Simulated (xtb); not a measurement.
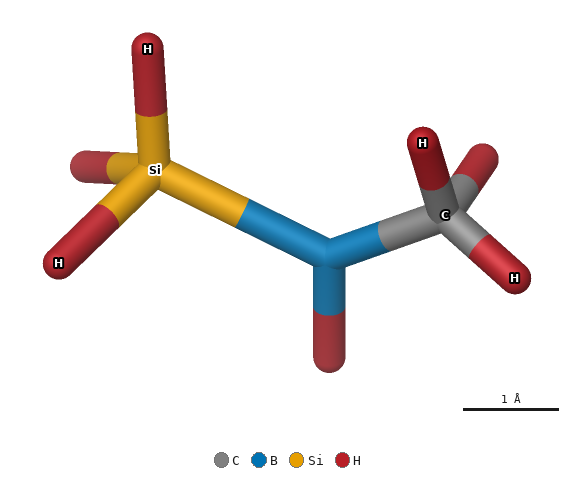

The starting structure (stick view, seen at a tilt).

**CH7BSi: geometry relaxation (part 1 of 3)**

The run: geometry relaxation of CH7BSi. Method and program: GFN2-xTB (xtb 6.7.1).

Input file (start.xyz)
```
10

C     -1.058960     0.993330    -0.660380
B      0.024090     0.008340    -0.709660
Si     0.935870    -0.878370     0.893810
H     -1.862040     0.311260    -0.750440
H     -1.196750     1.682500    -1.408050
H     -1.195840     1.374550     0.360710
H      0.519070    -0.376010    -1.845280
H      1.240320    -2.336310     0.689870
H      0.351700    -0.663900     2.190290
H      2.435200    -0.426680     0.931660
```

Launch command:
```bash
xtb start.xyz --chrg 0 --gfn 2 --opt vtight > run.log 2> xtb.err
```

What the program printed
```
* xtb version 6.7.1
   ID    Z sym.   atoms
    1    6 C      1
    2    5 B      2
    3   14 Si     3
    4    1 H      4-10

           -------------------------------------------------
          |                Calculation Setup                |
           -------------------------------------------------

          program call               : xtb start.xyz --chrg 0 --gfn 2 --opt vtight
          coordinate file            : start.xyz
          omp threads                :                     1

           -------------------------------------------------
          |                 G F N 2 - x T B                 |
           -------------------------------------------------

      * Hamiltonian:
        H0-scaling (s, p, d)           1.850000    2.230000    2.230000
        zeta-weighting                 0.500000
      * Dispersion:
        s8                             2.700000
        a1                             0.520000
        a2                             5.000000
        s9                             5.000000
      * Repulsion:
        kExp                           1.500000    1.000000
        rExp                           1.000000
      * Coulomb:
        alpha                          2.000000
        third order                    shell-resolved
        anisotropic                    true
        a3                             3.000000
        a5                             4.000000
        cn-shift                       1.200000
        cn-exp                         4.000000
        max-rad                        5.000000

          ...................................................
          :                      SETUP                      :
          :.................................................:
          :  # basis functions                  25          :
          :  # atomic orbitals                  24          :
          :  # shells                           14          :
          :  # electrons                        18          :
          :  max. iterations                   250          :
          :  Hamiltonian                  GFN2-xTB          :
          :  restarted?                      false          :
          :  GBSA solvation                  false          :
          :  PC potential                    false          :
          :  electronic temp.          300.0000000     K    :
          :  accuracy                    1.0000000          :
          :  -> integral cutoff          0.2500000E+02      :
          :  -> integral neglect         0.1000000E-07      :
          :  -> SCF convergence          0.1000000E-05 Eh   :
          :  -> wf. convergence          0.1000000E-03 e    :
          :  Broyden damping             0.4000000          :
          :  net charge                          0          :
          :  unpaired electrons                  0          :
          ...................................................

 iter      E             dE          RMSdq      gap      omega  full diag
   1     -8.4948997 -0.849490E+01  0.793E+00    3.75       0.0  T
   2     -8.6821477 -0.187248E+00  0.616E+00    2.31       1.0  T
   3     -8.7215139 -0.393662E-01  0.338E+00    3.06       1.0  T
   4     -8.7120804  0.943359E-02  0.226E+00    2.66       1.0  T
   5     -8.7350485 -0.229682E-01  0.724E-01    2.94       1.0  T
   6     -8.7360209 -0.972368E-03  0.223E-01    2.99       1.0  T
   7     -8.7360501 -0.291726E-04  0.111E-01    3.00       1.0  T
   8     -8.7360646 -0.145830E-04  0.334E-02    3.00       1.0  T
   9     -8.7360651 -0.455643E-06  0.131E-02    3.01       2.4  T
  10     -8.7360654 -0.330209E-06  0.818E-03    3.01       3.9  T
  11     -8.7360660 -0.590609E-06  0.759E-04    3.01      41.7  T
  12     -8.7360660 -0.675772E-09  0.555E-04    3.01      57.0  T

   *** convergence criteria satisfied after 12 iterations ***

         #    Occupation            Energy/Eh            Energy/eV
      -------------------------------------------------------------
         1        2.0000           -0.6868924             -18.6913
       ...           ...                  ...                  ...
         3        2.0000           -0.4869096             -13.2495
         4        2.0000           -0.4821563             -13.1201
         5        2.0000           -0.4704179             -12.8007
         6        2.0000           -0.4256020             -11.5812
         7        2.0000           -0.4128662             -11.2347
         8        2.0000           -0.3979161             -10.8278
         9        2.0000           -0.3644838              -9.9181 (HOMO)
        10                         -0.2539634              -6.9107 (LUMO)
        11                         -0.1658657              -4.5134
        12                         -0.1513327              -4.1180
        13                         -0.1406940              -3.8285
        14                         -0.0787367              -2.1425
       ...                                ...                  ...
        24                          0.7627461              20.7554
      -------------------------------------------------------------
                  HL-Gap            0.1105204 Eh            3.0074 eV
             Fermi-level           -0.3092236 Eh           -8.4144 eV

 SCC (total)                   0 d,  0 h,  0 min,  0.008 sec
 SCC setup                      ...        0 min,  0.000 sec (  2.380%)
 Dispersion                     ...        0 min,  0.000 sec (  0.871%)
 classical contributions        ...        0 min,  0.000 sec (  0.346%)
 integral evaluation            ...        0 min,  0.001 sec ( 12.979%)
 iterations                     ...        0 min,  0.005 sec ( 56.643%)
 molecular gradient             ...        0 min,  0.002 sec ( 24.309%)
 printout                       ...        0 min,  0.000 sec (  2.189%)

         :::::::::::::::::::::::::::::::::::::::::::::::::::::
         ::                     SUMMARY                     ::
         :::::::::::::::::::::::::::::::::::::::::::::::::::::
         :: total energy              -8.614034768019 Eh    ::
         :: gradient norm              0.136413894465 Eh/a0 ::
         :: HOMO-LUMO gap              3.007412854344 eV    ::
         ::.................................................::
         :: SCC energy                -8.736062691480 Eh    ::
         :: -> isotropic ES            0.025654730049 Eh    ::
         :: -> anisotropic ES          0.005234041769 Eh    ::
         :: -> anisotropic XC          0.004764533786 Eh    ::
         :: -> dispersion             -0.004517423380 Eh    ::
         :: repulsion energy           0.122027923461 Eh    ::
         :: add. restraining           0.000000000000 Eh    ::
         :: total charge               0.000000000000 e     ::
         :::::::::::::::::::::::::::::::::::::::::::::::::::::

      -----------------------------------------------------------
     |                   =====================                   |
     |                        A N C O P T                        |
     |                   =====================                   |
     |               Approximate Normal Coordinate               |
     |                Rational Function Optimizer                |
      -----------------------------------------------------------
      -----------------------------------------------------------
     |                   =====================                   |
     |                        A N C O P T                        |
     |                   =====================                   |
     |               Approximate Normal Coordinate               |
     |                Rational Function Optimizer                |
      -----------------------------------------------------------

          ...................................................
          :                      SETUP                      :
          :.................................................:
          :   optimization level         verytight          :
          :   max. optcycles                   200          :
          :   ANC micro-cycles                  20          :
          :   degrees of freedom                24          :
          :.................................................:
          :   RF solver                   davidson          :
          :   write xtbopt.log                true          :
          :   linear?                        false          :
          :   energy convergence         0.1000000E-06 Eh   :
          :   grad. convergence          0.2000000E-03 Eh/α :
          :   maxmium RF displ.          1.0000000          :
          :   Hlow (freq-cutoff)         0.1000000E-01      :
          :   Hmax (freq-cutoff)         5.0000000          :
          :   S6 in model hess.         20.0000000          :
          ...................................................

generating ANC from exact Hessian ...
Using Lindh-Hessian (1995)
 Shifting diagonal of input Hessian by    9.2422151961802194E-003
 Lowest  eigenvalues of input Hessian
    0.000000    0.000000    0.000000    0.000000    0.000000    0.000000
    0.010000    0.012238    0.013041    0.015312    0.017028    0.022516
    0.024147    0.024960    0.028536    0.038117    0.092642    0.113317
 Highest eigenvalues
    0.531071    0.562795    0.631895    1.110837    1.226062    1.461735

........................................................................
.............................. CYCLE    1 ..............................
........................................................................

 iter      E             dE          RMSdq      gap      omega  full diag
   1     -8.7360660 -0.873607E+01  0.148E-04    3.01       0.0  T
   2     -8.7360660 -0.624336E-10  0.872E-05    3.01     362.7  T
   3     -8.7360660 -0.478888E-10  0.413E-05    3.01     765.6  T
     SCC iter.                  ...        0 min,  0.002 sec
     gradient                   ...        0 min,  0.003 sec
 * total energy  :    -8.6140348 Eh     change       -0.9015899E-09 Eh
   gradient norm :     0.1364141 Eh/α   predicted     0.0000000E+00 (-100.00%)
   displ. norm   :     0.3200605 α      lambda       -0.3022444E-01
   maximum displ.:     0.1414738 α      in ANC's #20, #8, #16, ...

........................................................................
.............................. CYCLE    2 ..............................
........................................................................

 iter      E             dE          RMSdq      gap      omega  full diag
   1     -8.7420670 -0.874207E+01  0.104E+00    2.92       0.0  T
   2     -8.7421704 -0.103408E-03  0.693E-01    2.93       1.0  T
   3     -8.7421946 -0.242646E-04  0.150E-01    2.93       1.0  T
   4     -8.7422001 -0.544588E-05  0.686E-02    2.93       1.0  T
   5     -8.7422020 -0.192725E-05  0.191E-02    2.93       1.7  T
   6     -8.7422024 -0.430628E-06  0.120E-02    2.93       2.6  T
   7     -8.7422027 -0.233969E-06  0.314E-03    2.93      10.1  T
   8     -8.7422027 -0.122682E-07  0.162E-03    2.93      19.5  T
   9     -8.7422027 -0.759869E-09  0.216E-04    2.93     146.3  T
  10     -8.7422027 -0.281233E-10  0.508E-05    2.93     622.8  T
     SCC iter.                  ...        0 min,  0.004 sec
     gradient                   ...        0 min,  0.002 sec
 * total energy  :    -8.6341718 Eh     change       -0.2013700E-01 Eh
   gradient norm :     0.0484208 Eh/α   predicted    -0.1666029E-01 ( -17.27%)
   displ. norm   :     0.1974715 α      lambda       -0.6821861E-02
   maximum displ.:     0.0750173 α      in ANC's #14, #20, #16, ...

........................................................................
.............................. CYCLE    3 ..............................
........................................................................

 iter      E             dE          RMSdq      gap      omega  full diag
   1     -8.7478369 -0.874784E+01  0.587E-01    2.86       0.0  T
   2     -8.7478733 -0.363751E-04  0.384E-01    2.85       1.0  T
   3     -8.7478662  0.707899E-05  0.857E-02    2.87       1.0  T
   4     -8.7478777 -0.114322E-04  0.498E-02    2.85       1.0  T
   5     -8.7478832 -0.556351E-05  0.159E-02    2.86       2.0  T
   6     -8.7478835 -0.237184E-06  0.691E-03    2.86       4.6  T
   7     -8.7478835 -0.152583E-07  0.853E-04    2.86      37.1  T
   8     -8.7478835 -0.280606E-09  0.366E-04    2.86      86.4  T
     SCC iter.                  ...        0 min,  0.005 sec
     gradient                   ...        0 min,  0.002 sec
 * total energy  :    -8.6372753 Eh     change       -0.3103550E-02 Eh
   gradient norm :     0.0140297 Eh/α   predicted    -0.3543942E-02 (  14.19%)
   displ. norm   :     0.1691474 α      lambda       -0.1090467E-02
   maximum displ.:     0.0924808 α      in ANC's #3, #8, #6, ...

........................................................................
.............................. CYCLE    4 ..............................
........................................................................

 iter      E             dE          RMSdq      gap      omega  full diag
   1     -8.7454262 -0.874543E+01  0.432E-01    2.84       0.0  T
   2     -8.7454324 -0.620331E-05  0.283E-01    2.84       1.0  T
   3     -8.7454343 -0.195318E-05  0.339E-02    2.84       1.0  T
   4     -8.7454347 -0.352220E-06  0.219E-02    2.83       1.4  T
   5     -8.7454357 -0.102096E-05  0.807E-03    2.84       3.9  T
   6     -8.7454357 -0.365986E-07  0.397E-03    2.84       8.0  T
   7     -8.7454357 -0.320514E-08  0.895E-04    2.84      35.4  T
   8     -8.7454357 -0.144603E-09  0.314E-04    2.84     100.6  T
     SCC iter.                  ...        0 min,  0.003 sec
     gradient                   ...        0 min,  0.003 sec
 * total energy  :    -8.6378154 Eh     change       -0.5401237E-03 Eh
   gradient norm :     0.0064338 Eh/α   predicted    -0.5608352E-03 (   3.83%)
   displ. norm   :     0.0760607 α      lambda       -0.2330708E-03
   maximum displ.:     0.0386875 α      in ANC's #7, #3, #13, ...
```

Timing: the xtb run behind this (10 atoms in its input) took 0.19 s on one thread of Intel Xeon at 2.5 GHz (Skylake/Cascade Lake). The host was shared, so the time is rough.
